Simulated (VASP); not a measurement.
# From one sheet to two: GaS monolayer, part 4 of 5

What are the lattice, gap and band positions of GaS monolayer, and what does a second sheet change?

VASP 6.6.1, plane waves and PAW; the level of theory is named at each step.

So far. Step 6 (The slab in a field, field 0.1): Energy at zero smearing: -11.20805 eV.

### Step 8. A rigid stacking

This step: optB86b-vdW; plane waves and PAW (Ga, S) (VASP 6.6.1).

System of this step: bilayer of GaS monolayer. The cell holds 8 atoms: 4 Ga and 4 S. Cell: a = 3.613 Å, b = 3.613 Å, c = 29.461 Å, α = 90.0°, β = 90.0°, γ = 120.0°. upper sheet same orientation, shifted by (0.00, 0.00). Vacuum lies along c.

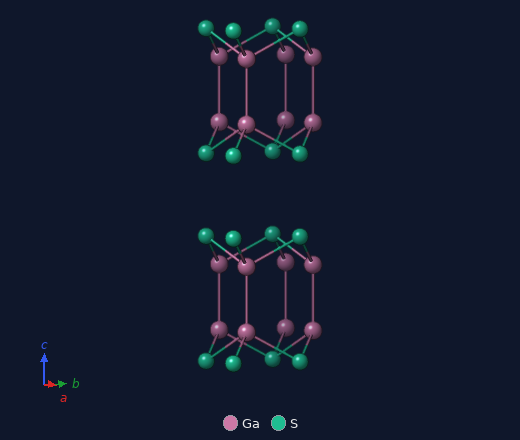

The cell of this step (gallium pink, sulfur teal). 2×2×1 cells are drawn.

Two rigid sheets are set at a typed distance in several high-symmetry stackings, to find where to start. The upper sheet is shifted or turned in the plane and never flipped over.

The input, INCAR:

```
SYSTEM = GaS
PREC = Normal
ENCUT = 350
EDIFF = 1E-05
NELM = 120
ISMEAR = 0
SIGMA = 0.03
LREAL = .FALSE.
ALGO = Fast
GGA = MK
AGGAC = 0
LUSE_VDW = .TRUE.
PARAM1 = 0.1234
PARAM2 = 1
LASPH = .TRUE.
NBANDS = 26
LORBIT = 11
LWAVE = .FALSE.
LCHARG = .FALSE.
KPAR = 4
IDIPOL = 3
LDIPOL = .TRUE.
DIPOL = 0.5 0.5 0.5
```

The input, POSCAR:

```
GaS
1.0
    3.6134940726      0.0000000000      0.0000000000
   -1.8067470363      3.1293776633      0.0000000000
    0.0000000000      0.0000000000     29.4607027624
Ga S
4 4
Direct
    0.3333333300      0.6666666700      0.3261374600
    0.3333333300      0.6666666700      0.4097700200
    0.3333333300      0.6666666700      0.5902299800
    0.3333333300      0.6666666700      0.6738625400
    0.6666666700      0.3333333300      0.2885199300
    0.6666666700      0.3333333300      0.4473875400
    0.6666666700      0.3333333300      0.5526124600
    0.6666666700      0.3333333300      0.7114800700
```

The input, KPOINTS:

```
Automatic mesh
0
Gamma
12 12 1
0 0 0
```

Potentials, in the order of the species: Ga and S (PBE family, release 64).

Run with:

```sh
$ mpirun -np 4 vasp_std
```

What it wrote:

```text
[banner, memory and clock lines left out]
running    4 mpi-ranks, on    1 nodes
 distrk:  each k-point on    1 cores,    4 groups
 distr:  one band on    1 cores,    1 groups

 POSCAR found type information on POSCAR GaS
 POSCAR found :  2 types and       8 ions
 [... a notice as in an earlier step ...]

 [... a notice as in an earlier step ...]

 LDA part: xc-table for (Slater+PW92), standard interpolation
 POSCAR, INCAR and KPOINTS ok, starting setup
 FFT: planning ... GRIDC
 FFT: planning ... GRID_SOFT
 FFT: planning ... GRID
 WAVECAR not read
 entering main loop
       N       E                     dE             d eps       ncg     rms          rms(c)
DAV:   1     0.213296935211E+03    0.21330E+03   -0.10345E+04   988   0.773E+02
DAV:   2     0.317562923507E+01   -0.21012E+03   -0.20353E+03  1384   0.171E+02
DAV:   3    -0.226219517207E+02   -0.25798E+02   -0.25579E+02  1240   0.657E+01
DAV:   4    -0.234655027809E+02   -0.84355E+00   -0.84138E+00  1330   0.139E+01
DAV:   5    -0.234953272814E+02   -0.29825E-01   -0.29807E-01  1350   0.259E+00    0.131E+01
RMM:   6    -0.225603035284E+02    0.93502E+00   -0.15108E+00  1026   0.441E+00    0.857E+00
RMM:   7    -0.225114602088E+02    0.48843E-01   -0.14466E+00  1084   0.441E+00    0.180E+00
RMM:   8    -0.224502351552E+02    0.61225E-01   -0.21029E-01  1090   0.201E+00    0.300E-01
RMM:   9    -0.224507741703E+02   -0.53902E-03   -0.16736E-02  1204   0.714E-01    0.113E-01
RMM:  10    -0.224507645916E+02    0.95787E-05   -0.46908E-03  1374   0.318E-01    0.591E-02
RMM:  11    -0.224507400386E+02    0.24553E-04   -0.69995E-04  1387   0.134E-01    0.380E-02
RMM:  12    -0.224506161717E+02    0.12387E-03   -0.15166E-04  1209   0.550E-02    0.223E-02
RMM:  13    -0.224505964093E+02    0.19762E-04   -0.33333E-05  1019   0.253E-02    0.639E-03
RMM:  14    -0.224506065273E+02   -0.10118E-04   -0.13901E-05   876   0.174E-02    0.363E-03
RMM:  15    -0.224506931851E+02   -0.86658E-04   -0.23157E-05   960   0.151E-02    0.267E-03
RMM:  16    -0.224507362771E+02   -0.43092E-04   -0.20967E-05   950   0.119E-02    0.479E-03
RMM:  17    -0.224507410663E+02   -0.47893E-05   -0.34328E-06   703   0.654E-03
   1 F= -.22450741E+02 E0= -.22450741E+02  d E =-.198611E-16
```

It took 87 s on 4 MPI ranks of AMD EPYC 7R43, shared host; peak memory 1.9 GiB; 5.8 min of CPU time.

Parts of OUTCAR (step 8):

```text
   k-points           NKPTS =     19   k-points in BZ     NKDIM =     19   number of bands    NBANDS=     26

   ENCUT  =  350.0 eV  25.72 Ry    5.07 a.u.   5.51  5.51 44.94*2*pi/ulx,y,z

   NELECT =      36.0000    total number of electrons

 E-fermi :  -1.4537

 k-point     1 :       0.0000    0.0000    0.0000
  band No.  band energies     occupation
    ...
     14      -2.8039      2.00000
     15      -2.7620      2.00000
     16      -2.7620      2.00000
     17      -2.6255      2.00000
     18      -1.6853      2.00000
     19       0.2688      0.00000
     20       0.6832      0.00000
     21       1.4420      0.00000
     22       1.6139      0.00000
     23       3.2564      0.00000
    ...

Total vdW correction in eV:      6.5714973

  Total       -0.0177320     -0.0177320      2.0046365      0.0000000      0.0000000      0.0000000
  in kB       -0.0852785     -0.0852785      9.6409046      0.0000000      0.0000000      0.0000000
  external PRESSURE =       3.1567826 kB  Pullay stress =       0.0000000 kB

 POSITION                                       TOTAL-FORCE (eV/Angst)
 -----------------------------------------------------------------------------------
     -0.00000      2.08625      9.60824         0.000000     -0.000000     -0.019243
     -0.00000      2.08625     12.07211         0.000000     -0.000000     -0.106397
     -0.00000      2.08625     17.38859         0.000000     -0.000000      0.106397
     -0.00000      2.08625     19.85246         0.000000     -0.000000      0.019243
      1.80675      1.04313      8.50000        -0.000000     -0.000000     -0.002219
      1.80675      1.04313     13.18035         0.000000      0.000000     -0.402884
      1.80675      1.04313     16.28035         0.000000      0.000000      0.402884
      1.80675      1.04313     20.96070        -0.000000     -0.000000      0.002219
 -----------------------------------------------------------------------------------
    total drift:                               -0.000031      0.000018      0.000000

  FREE ENERGIE OF THE ION-ELECTRON SYSTEM (eV)
  ---------------------------------------------------
  free  energy   TOTEN  =       -22.4507410663 eV

  energy  without entropy=      -22.4507410663  energy(sigma->0) =      -22.45074107

Total vdW correction in eV:      6.5715633

 vacuum level on the upper side and lower side of the slab         3.624         3.624

[... 2 parts as in an earlier step ...]

[... 14 further parts left out ...]
```

This step gave:

- electrons: 36
- free energy (TOTEN): -22.45 eV
- Fermi energy: -1.454 eV
- gap on the k-mesh: 1.881 eV
- least direct gap on the k-mesh: 1.954 eV

Force by atom:

| atom | x (eV/Å) | y (eV/Å) | z (eV/Å) | size |
| --- | --- | --- | --- | --- |
| Ga1 | 0.000 | 0.000 | -0.019 | 0.019 |
| Ga2 | 0.000 | 0.000 | -0.106 | 0.106 |
| Ga3 | 0.000 | 0.000 | 0.106 | 0.106 |
| Ga4 | 0.000 | 0.000 | 0.019 | 0.019 |
| S5 | 0.000 | 0.000 | -0.002 | 0.002 |
| S6 | 0.000 | 0.000 | -0.403 | 0.403 |
| S7 | 0.000 | 0.000 | 0.403 | 0.403 |
| S8 | 0.000 | 0.000 | 0.002 | 0.002 |

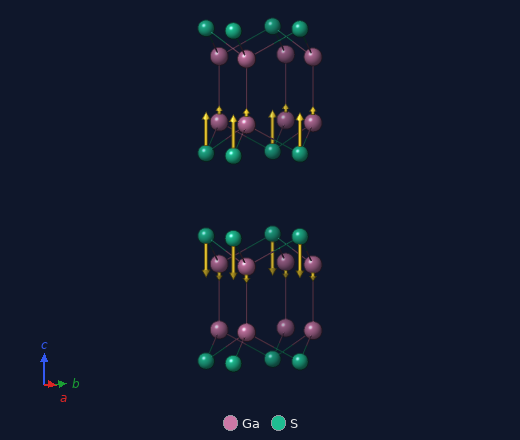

Force as arrows, the longest 0.403 eV/Å. 2×2×1 cells are drawn.

Energy at zero smearing: -22.45074 eV.

### Step 9. A rigid stacking

INCAR is that of step 8.

The input, POSCAR:

```
GaS
1.0
    3.6134940726      0.0000000000      0.0000000000
   -1.8067470363      3.1293776633      0.0000000000
    0.0000000000      0.0000000000     29.4607027624
Ga S
4 4
Direct
    0.3333333300      0.6666666700      0.3261374600
    0.3333333300      0.6666666700      0.4097700200
    0.6666666700      0.3333333300      0.5902299800
    0.6666666700      0.3333333300      0.6738625400
    0.6666666700      0.3333333300      0.2885199300
    0.6666666700      0.3333333300      0.4473875400
    0.0000000000      1.0000000000      0.5526124600
    0.0000000000      1.0000000000      0.7114800700
```

KPOINTS is that of step 8.

Run with:

```sh
$ mpirun -np 4 vasp_std
```

What it wrote:

```text
[... set-up lines as in an earlier step ...]
 entering main loop
       N       E                     dE             d eps       ncg     rms          rms(c)
DAV:   1     0.212742601051E+03    0.21274E+03   -0.10345E+04   988   0.773E+02
DAV:   2     0.245842422627E+01   -0.21028E+03   -0.20373E+03  1452   0.171E+02
DAV:   3    -0.228670373012E+02   -0.25325E+02   -0.25104E+02  1264   0.648E+01
DAV:   4    -0.236410590605E+02   -0.77402E+00   -0.77245E+00  1328   0.134E+01
[...]
RMM:  16    -0.226362261455E+02   -0.25311E-04   -0.62119E-06   824   0.822E-03    0.130E-03
RMM:  17    -0.226362526678E+02   -0.26522E-04   -0.15697E-05   866   0.949E-03    0.242E-03
RMM:  18    -0.226362546738E+02   -0.20061E-05   -0.83274E-07   520   0.424E-03
   1 F= -.22636255E+02 E0= -.22636255E+02  d E =-.102620E-13
```

Run time: 93 s. Hardware: 4 MPI ranks; peak memory 1.9 GiB; 6.1 min of CPU time.

From OUTCAR (step 9):

```text
  Total        0.0622005      0.0622005      0.0316284      0.0000000      0.0000000      0.0000000
  in kB        0.2991413      0.2991413      0.1521105      0.0000000      0.0000000      0.0000000
  external PRESSURE =       0.2501310 kB  Pullay stress =       0.0000000 kB

 POSITION                                       TOTAL-FORCE (eV/Angst)
 -----------------------------------------------------------------------------------
     -0.00000      2.08625      9.60824         0.000000     -0.000000     -0.011750
     -0.00000      2.08625     12.07211         0.000000     -0.000000      0.017249
      1.80675      1.04313     17.38859         0.000000      0.000000     -0.011878
      1.80675      1.04313     19.85246         0.000000     -0.000000      0.011352
      1.80675      1.04313      8.50000        -0.000000      0.000000     -0.003084
      1.80675      1.04313     13.18035        -0.000000      0.000000      0.000743
      0.00000      0.00000     16.28035         0.000000      0.000000     -0.005378
      0.00000      0.00000     20.96070         0.000000     -0.000000      0.002745
 -----------------------------------------------------------------------------------
    total drift:                               -0.000018      0.000008      0.000082

  FREE ENERGIE OF THE ION-ELECTRON SYSTEM (eV)
  ---------------------------------------------------
  free  energy   TOTEN  =       -22.6362546738 eV

  energy  without entropy=      -22.6362546738  energy(sigma->0) =      -22.63625467

[... 2 parts as in an earlier step ...]

[... 1 further part left out ...]
[key lines of the parts left out:]
E-fermi :  -1.6535
```

Energy at zero smearing: -22.63625 eV.

### Step 10. A rigid stacking

INCAR is that of step 9.

Changes to POSCAR since step 9:

```diff
@@ -14,3 +14,3 @@
     0.6666666700      0.3333333300      0.4473875400
-    0.0000000000      1.0000000000      0.5526124600
-    0.0000000000      1.0000000000      0.7114800700
+    0.3333333300      0.6666666700      0.5526124600
+    0.3333333300      0.6666666700      0.7114800700
```

KPOINTS is that of step 9.

Run with:

```sh
$ mpirun -np 4 vasp_std
```

What it wrote:

```text
[... set-up lines as in an earlier step ...]
 entering main loop
       N       E                     dE             d eps       ncg     rms          rms(c)
DAV:   1     0.213568698697E+03    0.21357E+03   -0.10348E+04   988   0.773E+02
DAV:   2     0.333920283812E+01   -0.21023E+03   -0.20209E+03  1404   0.171E+02
DAV:   3    -0.228090614707E+02   -0.26148E+02   -0.25923E+02  1266   0.660E+01
DAV:   4    -0.236367680100E+02   -0.82771E+00   -0.82586E+00  1274   0.138E+01
[...]
RMM:  11    -0.226348908031E+02    0.15020E-04   -0.73036E-04  1385   0.134E-01    0.406E-02
RMM:  12    -0.226347917692E+02    0.99034E-04   -0.16460E-04  1187   0.581E-02    0.116E-02
RMM:  13    -0.226347861090E+02    0.56602E-05   -0.39593E-05  1036   0.270E-02
   1 F= -.22634786E+02 E0= -.22634786E+02  d E =-.365660E-15
```

Elapsed: 67 s, on 4 MPI ranks; peak memory 1.9 GiB.

From OUTCAR (step 10):

```text
  Total        0.0415056      0.0415056      0.0966215      0.0000000      0.0000000      0.0000000
  in kB        0.1996129      0.1996129      0.4646822      0.0000000      0.0000000      0.0000000
  external PRESSURE =       0.2879693 kB  Pullay stress =       0.0000000 kB

 POSITION                                       TOTAL-FORCE (eV/Angst)
 -----------------------------------------------------------------------------------
     -0.00000      2.08625      9.60824        -0.000000      0.000000     -0.012325
     -0.00000      2.08625     12.07211        -0.000000      0.000000      0.011147
      1.80675      1.04313     17.38859        -0.000000      0.000000     -0.011147
      1.80675      1.04313     19.85246        -0.000000     -0.000000      0.012325
      1.80675      1.04313      8.50000         0.000000     -0.000000     -0.002836
      1.80675      1.04313     13.18035        -0.000000      0.000000     -0.004825
     -0.00000      2.08625     16.28035         0.000000     -0.000000      0.004825
     -0.00000      2.08625     20.96070        -0.000000      0.000000      0.002836
 -----------------------------------------------------------------------------------
    total drift:                                0.000000     -0.000000      0.000000

  FREE ENERGIE OF THE ION-ELECTRON SYSTEM (eV)
  ---------------------------------------------------
  free  energy   TOTEN  =       -22.6347861090 eV

  energy  without entropy=      -22.6347861090  energy(sigma->0) =      -22.63478611

[... 2 parts as in an earlier step ...]

[... 1 further part left out ...]
[key lines of the parts left out:]
E-fermi :  -1.6605
```

Energy at zero smearing: -22.63479 eV.

### Step 11. A rigid stacking

INCAR is that of step 10.

The input, POSCAR:

```
GaS
1.0
    3.6134940726      0.0000000000      0.0000000000
   -1.8067470363      3.1293776633      0.0000000000
    0.0000000000      0.0000000000     29.4607027624
Ga S
4 4
Direct
    0.3333333300      0.6666666700      0.3261374600
    0.3333333300      0.6666666700      0.4097700200
    0.0000000000      1.0000000000      0.5902299800
    0.0000000000      1.0000000000      0.6738625400
    0.6666666700      0.3333333300      0.2885199300
    0.6666666700      0.3333333300      0.4473875400
    0.6666666700      0.3333333300      0.5526124600
    0.6666666700      0.3333333300      0.7114800700
```

KPOINTS is that of step 10.

Run with:

```sh
$ mpirun -np 4 vasp_std
```

What it wrote:

```text
[... set-up lines as in an earlier step ...]
 entering main loop
       N       E                     dE             d eps       ncg     rms          rms(c)
DAV:   1     0.213015136080E+03    0.21302E+03   -0.10343E+04   988   0.773E+02
DAV:   2     0.283945768101E+01   -0.21018E+03   -0.20390E+03  1410   0.171E+02
DAV:   3    -0.226292607575E+02   -0.25469E+02   -0.25259E+02  1224   0.653E+01
DAV:   4    -0.234691297895E+02   -0.83987E+00   -0.83722E+00  1320   0.138E+01
[...]
RMM:  12    -0.224533868827E+02    0.11928E-03   -0.13957E-04  1188   0.526E-02    0.112E-02
RMM:  13    -0.224533593763E+02    0.27506E-04   -0.35932E-05  1026   0.250E-02    0.515E-03
RMM:  14    -0.224533653080E+02   -0.59317E-05   -0.14038E-05   867   0.171E-02
   1 F= -.22453365E+02 E0= -.22453365E+02  d E =-.896891E-14
```

Run time: 76 s. Hardware: 4 MPI ranks; peak memory 1.9 GiB; 5 min of CPU time.

OUTCAR, selected parts (step 11):

```text
  Total       -0.0179975     -0.0179975      1.9823325      0.0000000      0.0000000      0.0000000
  in kB       -0.0865553     -0.0865553      9.5336378      0.0000000      0.0000000      0.0000000
  external PRESSURE =       3.1201758 kB  Pullay stress =       0.0000000 kB

 POSITION                                       TOTAL-FORCE (eV/Angst)
 -----------------------------------------------------------------------------------
     -0.00000      2.08625      9.60824        -0.000000     -0.000000     -0.017116
     -0.00000      2.08625     12.07211         0.000000     -0.000000     -0.105381
      0.00000      0.00000     17.38859        -0.000000      0.000000      0.105381
      0.00000      0.00000     19.85246         0.000000      0.000000      0.017116
      1.80675      1.04313      8.50000         0.000000      0.000000     -0.001449
      1.80675      1.04313     13.18035         0.000000     -0.000000     -0.398638
      1.80675      1.04313     16.28035        -0.000000      0.000000      0.398638
      1.80675      1.04313     20.96070        -0.000000     -0.000000      0.001449
 -----------------------------------------------------------------------------------
    total drift:                               -0.000041      0.000023      0.000000

  FREE ENERGIE OF THE ION-ELECTRON SYSTEM (eV)
  ---------------------------------------------------
  free  energy   TOTEN  =       -22.4533653080 eV

  energy  without entropy=      -22.4533653080  energy(sigma->0) =      -22.45336531

[... 2 parts as in an earlier step ...]

[... 1 further part left out ...]
[key lines of the parts left out:]
E-fermi :  -1.4792
```

Energy at zero smearing: -22.45337 eV.

### Step 12. A rigid stacking

INCAR is that of step 11.

The input, POSCAR:

```
GaS
1.0
    3.6134940726      0.0000000000      0.0000000000
   -1.8067470363      3.1293776633      0.0000000000
    0.0000000000      0.0000000000     29.4607027624
Ga S
4 4
Direct
    0.3333333300      0.6666666700      0.3261374600
    0.3333333300      0.6666666700      0.4097700200
    0.3333333300      0.6666666700      0.5902299800
    0.3333333300      0.6666666700      0.6738625400
    0.6666666700      0.3333333300      0.2885199300
    0.6666666700      0.3333333300      0.4473875400
    1.0000000000      0.0000000000      0.5526124600
    1.0000000000      0.0000000000      0.7114800700
```

KPOINTS is that of step 11.

Run with:

```sh
$ mpirun -np 4 vasp_std
```

What it wrote:

```text
[... set-up lines as in an earlier step ...]
 entering main loop
       N       E                     dE             d eps       ncg     rms          rms(c)
DAV:   1     0.212864447084E+03    0.21286E+03   -0.10344E+04   988   0.773E+02
DAV:   2     0.266427130349E+01   -0.21020E+03   -0.20336E+03  1420   0.171E+02
DAV:   3    -0.228525159557E+02   -0.25517E+02   -0.25295E+02  1290   0.652E+01
DAV:   4    -0.236385699403E+02   -0.78605E+00   -0.78447E+00  1324   0.136E+01
[...]
RMM:  11    -0.226352576260E+02    0.15636E-04   -0.73524E-04  1384   0.134E-01    0.365E-02
RMM:  12    -0.226351421191E+02    0.11551E-03   -0.17377E-04  1205   0.594E-02    0.126E-02
RMM:  13    -0.226351328027E+02    0.93164E-05   -0.41738E-05  1038   0.273E-02
   1 F= -.22635133E+02 E0= -.22635133E+02  d E =-.845295E-14
```

Run time: 71 s. Hardware: 4 MPI ranks; peak memory 1.9 GiB; 4.7 min of CPU time.

Parts of OUTCAR (step 12):

```text
  Total        0.0774386      0.0774386      0.0275414     -0.0000000      0.0000000      0.0000000
  in kB        0.3724256      0.3724256      0.1324548     -0.0000000      0.0000000      0.0000000
  external PRESSURE =       0.2924354 kB  Pullay stress =       0.0000000 kB

 POSITION                                       TOTAL-FORCE (eV/Angst)
 -----------------------------------------------------------------------------------
     -0.00000      2.08625      9.60824        -0.000000     -0.000000     -0.012394
     -0.00000      2.08625     12.07211        -0.000000      0.000000      0.017273
     -0.00000      2.08625     17.38859         0.000000      0.000000     -0.017273
     -0.00000      2.08625     19.85246         0.000000      0.000000      0.012394
      1.80675      1.04313      8.50000        -0.000000      0.000000     -0.003407
      1.80675      1.04313     13.18035         0.000000      0.000000      0.007503
      0.00000      0.00000     16.28035        -0.000000     -0.000000     -0.007503
      0.00000      0.00000     20.96070         0.000000     -0.000000      0.003407
 -----------------------------------------------------------------------------------
    total drift:                               -0.000021      0.000013      0.000000

  FREE ENERGIE OF THE ION-ELECTRON SYSTEM (eV)
  ---------------------------------------------------
  free  energy   TOTEN  =       -22.6351328027 eV

  energy  without entropy=      -22.6351328027  energy(sigma->0) =      -22.63513280

[... 2 parts as in an earlier step ...]

[... 1 further part left out ...]
[key lines of the parts left out:]
E-fermi :  -1.6625
```

Energy at zero smearing: -22.63513 eV.

(Continued in part 5 of 5.)

[Lines on the potential files, build, host, timing and source positions are cut from VASP's logs without a mark.]

[Logs are printed without paths, hosts, clocks, repeated set-up lines and the standing remarks that a program may print on its own settings, such as how far it seeks lower states.]

[Hosts, paths, dates, database ids (printed as entryN), source tags and the programs' standing remarks are cut or masked in the printed files.]

[Runs that stopped without an error message from VASP are left out.]

[In band tables of VASP the shares of atoms and orbitals are scaled to a sum of 1 inside the atoms' spheres.]
